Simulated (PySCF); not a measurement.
**C2H7Bi (BiMe2H): levels of theory compared**

Aim: a comparison of 6 runs (HF/def2-SVP, HF/def2-TZVP, BP86/def2-SVP, PBE/def2-SVP, PBE0/def2-SVP, MP2/def2-SVP) of C2H7Bi (BiMe2H). The job is set up through a Python script.

Program for the calculation: PySCF 2.14.0.

1 further run of the same task is left out (set aside as unsound or not needed).

**1. The molecule**

C2H7Bi: 10 atoms, total charge 0, spin state singlet. As SMILES, `[H][Bi]([CH3])[CH3]`. The shape comes from GFN2-xTB, which is rough for such elements, and wasn't checked as a minimum.

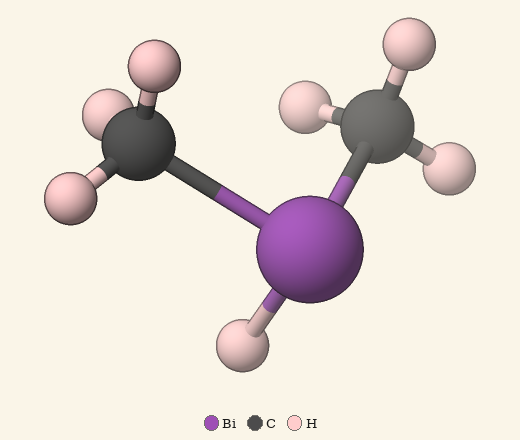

Viewed from a chosen angle; bismuth purple, carbon dark grey, hydrogen pink.

**2. Energy and gradient at HF/def2-SVP (core potential) (run 1)**

Input file input.xyz:

```xyz
10
C2H7Bi
Bi    -0.362330    -0.627950     1.219560
C      1.536170    -0.612490    -0.027530
H      2.146150     0.238590     0.248050
H      1.272670    -0.541130    -1.072910
H      2.097770    -1.523140     0.136220
C     -1.289220     1.034880    -0.019250
H     -2.365840     1.019110     0.087090
H     -1.032570     0.889970    -1.058250
H     -0.911570     1.993590     0.313020
H     -1.091240    -1.871430     0.174000
```

Input file run.py:

```python
from pyscf import gto

system = gto.Mole()
system.atom = 'input.xyz'
system.max_memory = 1860
system.basis = 'def2-svp'
system.verbose = 4
system.ecp = {'Bi': 'def2-svp'}
system.charge = 0
system.build()

myscf = system.RHF()
myscf.conv_tol = 1e-10
myscf.kernel()
if not myscf.converged:
    myscf = myscf.newton().run(myscf.mo_coeff, myscf.mo_occ)

e_final = myscf.e_tot
print('E = %.10f Eh' % e_final)
grad = myscf.nuc_grad_method().kernel()
dip = myscf.dip_moment()
pop, q = myscf.mulliken_pop()
```

Launch:

```console
$ OMP_NUM_THREADS=1 python run.py
```

The program printed:

```text
PySCF version 2.14.0

[... 66 lines left out ...]
converged SCF energy = -293.265712943676
[... 12 lines left out ...]
Dipole moment(X, Y, Z, Debye):  0.26166,  0.44759,  0.42989
[... 100 lines left out ...]
charge of    9H =     -0.14849
```

It took 9.3 s on 1 thread of Intel Xeon at 2.70GHz, shared host; peak memory 0.18 GiB.

**3. Energy and forces at HF/def2-TZVP (core potential) (run 2)**

input.xyz is that of step 2.

Input file job.py:

```python
import pyscf.grad
from pyscf import gto

molecule = gto.M(
    atom='input.xyz',
    verbose=3,
    basis='def2-tzvp',
    ecp={'Bi': 'def2-svp'},
    max_memory=1860,
    charge=0,
)

mf = molecule.RHF()
mf.conv_tol = 1e-10
mf.kernel()
if not mf.converged:
    mf = mf.newton().run(mf.mo_coeff, mf.mo_occ)

e_final = mf.e_tot
print('E(%s) = %.9f' % ('HF', e_final))
grad = mf.Gradients().kernel()
mf.analyze()
```

Launch:

```console
$ OMP_NUM_THREADS=1 python job.py
```

The program printed:

```text
converged SCF energy = -293.365580476604
[... 19 lines left out ...]
MO #10  energy= -1.29825012234927  occ= 2
[... 17 lines left out ...]
MO #28  energy= 0.212594567734779  occ= 0
[... 17 lines left out ...]
MO #46  energy= 0.572217711958382  occ= 0
[... 17 lines left out ...]
MO #64  energy= 1.13736993283562   occ= 0
[... 17 lines left out ...]
MO #82  energy= 1.80348340463083   occ= 0
[... 17 lines left out ...]
MO #100 energy= 2.38020302713984   occ= 0
[... 17 lines left out ...]
MO #118 energy= 2.9097923452191    occ= 0
[... 17 lines left out ...]
MO #136 energy= 3.85097978435219   occ= 0
[... 17 lines left out ...]
MO #154 energy= 120.605384468793   occ= 0
[... 1 line left out ...]
WARN: Weak orthogonality for localized orbitals 1.1865919812609403e-09

 ** Mulliken atomic charges  **
charge of    0Bi =      2.46355
charge of    1C =     -1.16095
charge of    2H =      0.09791
charge of    3H =      0.10468
charge of    4H =      0.10019
charge of    5C =     -1.15756
charge of    6H =      0.10030
charge of    7H =      0.10484
charge of    8H =      0.09721
charge of    9H =     -0.75018
Dipole moment(X, Y, Z, Debye):  0.27209,  0.46577,  0.43342
```

Wall time 46 s (1 thread of Intel Xeon at 2.70GHz, shared host); peak memory 0.66 GiB.

Runs 3 to 5 aren't shown in full; the table further down has their settings and results.

**4. Energy and gradient at MP2/def2-SVP (core potential) (run 6)**

Input file start.xyz:

```xyz
10
C2H7Bi
Bi    -0.362330    -0.627950     1.219560
C      1.536170    -0.612490    -0.027530
H      2.146150     0.238590     0.248050
H      1.272670    -0.541130    -1.072910
H      2.097770    -1.523140     0.136220
C     -1.289220     1.034880    -0.019250
H     -2.365840     1.019110     0.087090
H     -1.032570     0.889970    -1.058250
H     -0.911570     1.993590     0.313020
H     -1.091240    -1.871430     0.174000
```

Input file job.py:

```python
# BiMe2H
from pyscf import gto, scf, mp

mol = gto.M(
    atom='start.xyz',
    verbose=3,
    max_memory=1860,
    charge=0,
    basis='def2-svp',
    ecp={'Bi': 'def2-svp'},
)

calc0 = scf.RHF(mol)
calc0.conv_tol = 1e-10
calc0.kernel()
if not calc0.converged:
    calc0 = calc0.newton().run(calc0.mo_coeff, calc0.mo_occ)

pt = mp.MP2(calc0, frozen=6).run()
etot = pt.e_tot
print(f'total energy: {etot:.8f} hartree')
grad = pt.nuc_grad_method().kernel()
dip = calc0.dip_moment()
pop, q = calc0.mulliken_pop()
```

Launch:

```console
$ OMP_NUM_THREADS=1 python job.py
```

The program printed:

```text
converged SCF energy = -293.265712943676
[... 2 lines left out ...]
total energy: -293.69085193 hartree
[... 8 lines left out ...]
Dipole moment(X, Y, Z, Debye):  0.26166,  0.44759,  0.42989
[... 100 lines left out ...]
charge of    9H =     -0.14849
```

Run time: 15 s. Hardware: 1 thread of Intel Xeon at 2.70GHz, shared host; peak memory 0.74 GiB.

**5. The series**

| run | level | integration grid | frozen core orbitals | energy (Eh) | dipole moment (D) of the reference | HOMO energy (eV) | LUMO energy (eV) | wall time |
| --- | --- | --- | --- | --- | --- | --- | --- | --- |
| 1 | HF/def2-SVP (core potential) | – | – | -293.265713 | 0.67 | -8.99 | 3.11 | 9.3 s |
| 2 | HF/def2-TZVP (core potential) | – | – | -293.365580 | 0.69 | -9.03 | 2.37 | 46 s |
| 3 | BP86/def2-SVP (core potential) | 5 | – | -295.122395 | 0.60 | -5.93 | -0.60 | 35 s |
| 4 | PBE/def2-SVP (core potential) | 5 | – | -294.868741 | 0.59 | -5.82 | -0.51 | 32 s |
| 5 | PBE0/def2-SVP (core potential) | 5 | – | -294.864486 | 0.59 | -6.83 | 0.24 | 40 s |
| 6 | MP2/def2-SVP (core potential) | – | 6 | -293.690852 | 0.67 | -8.99 | 3.11 | 15 s |

**6. Results**

```
                                          quantity          value
                               run 6: total energy  -293.69085 Eh
       run 6: dipole moment (Hartree–Fock density)         0.67 D
        run 6: HOMO energy (Hartree–Fock orbitals)       -8.99 eV
        run 6: LUMO energy (Hartree–Fock orbitals)        3.11 eV
      run 6: HOMO–LUMO gap (Hartree–Fock orbitals)       12.10 eV
run 6: correlation energy (6 core orbitals frozen)     -425.1 mEh
                   run 6: largest force on an atom     0.651 eV/Å
```

What this shows: Over runs 1, 2, 3, 4, 5 the dipole moment (its size) runs from 0.59 D (PBE/def2-SVP) to 0.69 D (HF/def2-TZVP). The two ends differ in method and basis. Over runs 1, 2, 3, 4, 5 the HOMO–LUMO gap runs from 5.30 eV (PBE/def2-SVP) to 12.10 eV (HF/def2-SVP). Exact exchange widens orbital gaps. Totals of different functionals can't be ranked against each other. All runs together took 3 min, the longest 46 s.
